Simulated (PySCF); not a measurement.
# C3H6GeOSi (SMILES O=C[SiH2]C#[C][GeH3]): what the fields show

The calculation's input:

```
{"job": {"kind": "uv", "xc": "CAM-B3LYP", "basis": "def2-SVPD", "nstates": 8, "ntriplets": 3}, "charge": 0, "multiplicity": 1}
O     -3.488383     1.469916    -0.429580
C     -2.676976     0.813470     0.170339
Si    -1.781668    -0.724233    -0.560079
C      0.009550    -0.424407    -0.210398
C      1.182466    -0.215389     0.014442
Ge     3.014805     0.112182     0.368676
H     -2.420902     1.095234     1.216485
H     -2.038419    -0.815552    -1.994140
H     -2.238836    -1.893007     0.198312
H      3.173090     1.516817     0.841561
H      3.475014    -0.838293     1.420801
H      3.791458    -0.097425    -0.885928
```

Run with:

```sh
OMP_NUM_THREADS=1 python probes_run.py task.json out
```

Geometry: GFN2-xTB.

Method: PySCF, CAM-B3LYP/def2-SVPD, SCF density, gas phase.

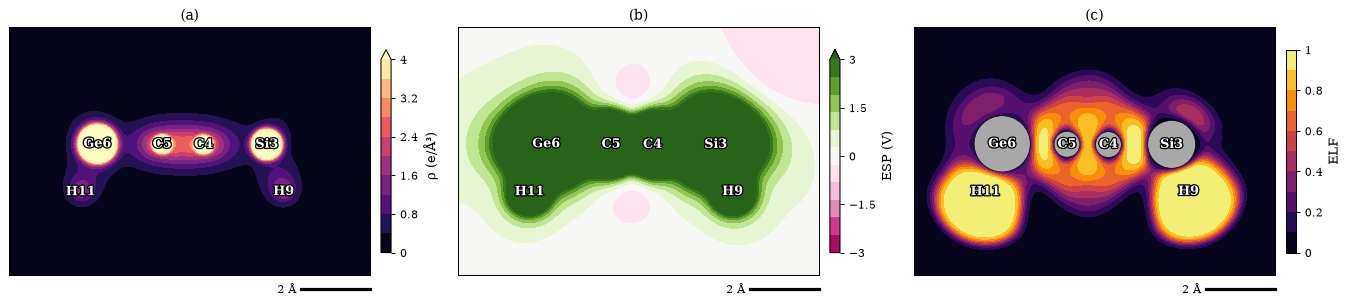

Figure 1. (a) electron density; (b) electrostatic potential; (c) electron localisation function on the plane of atoms C4, Si3 and H9. Grey discs cover the atomic cores in the ELF map.

What do the fields say about this system?

The plane passes through Si, C, Ge and H nuclei. C–C (1.21 Å): ρ is about 2.8 e/Å³ halfway; the ELF peaks at about 0.90 between the atoms; a multiple bond. C–Si (1.85 Å): ρ is about 0.94 e/Å³ halfway; the ELF peaks at about 0.95 between the atoms (a covalent bond). C–Ge (1.89 Å): the density is about 0.92 e/Å³ at the midpoint; the ELF peaks at about 0.95 in the valence shell of C, 0.7 Å from its nucleus, and is about 0.65 at the midpoint. Si–H (1.47 Å): ρ is about 0.8 e/Å³ halfway; the ELF climbs to about 1 towards the hydrogen, as it does in any bond to H. In this plane, outside the dense part of the molecule, the potential is most negative (−0.8 V) near O1, which lies off the plane.

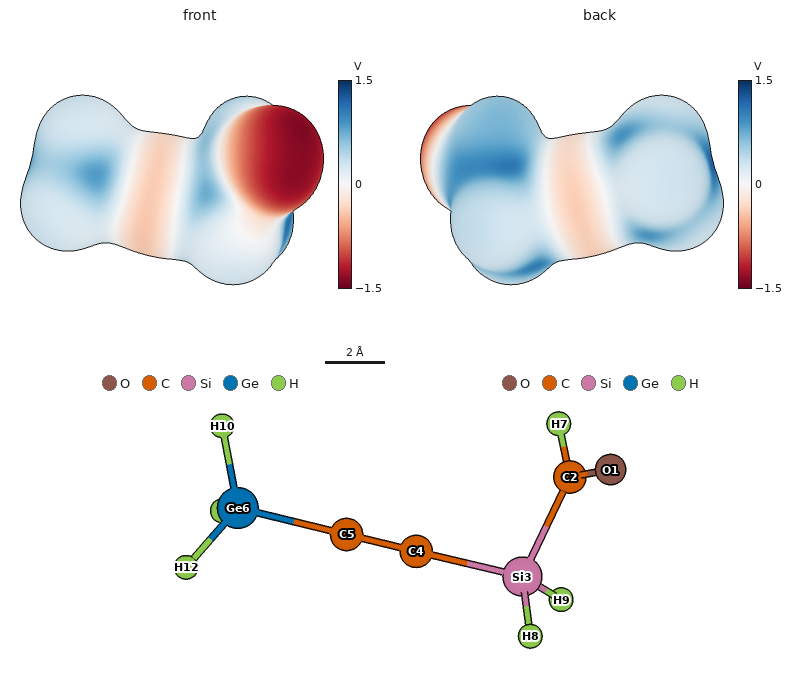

Figure 2. The molecular electrostatic potential painted on the density surface at 0.001 e/bohr³, seen from the front and from behind; the colour scale runs from red (negative) to blue (positive). The bare structure is drawn below in the same view.

Where is the surface potential most negative and most positive?

The most negative region (about −1.4 V, or −32 kcal/mol for a unit charge) lies over O1, the most positive (about +1.1 V, or +25 kcal/mol for a unit charge) over Si3 and Ge6. O1 is a likely acceptor of a hydrogen bond.

What dipole moment does the calculation give?

Its dipole moment is 2.91 D.

The TDDFT CAM-B3LYP/def2-SVPD run behind this (12 atoms in its input) took 45 s of wall time on one thread of Intel Xeon Platinum 8488C, with a peak memory of 0.9 GiB. The host was shared with other jobs, which can slow a run.
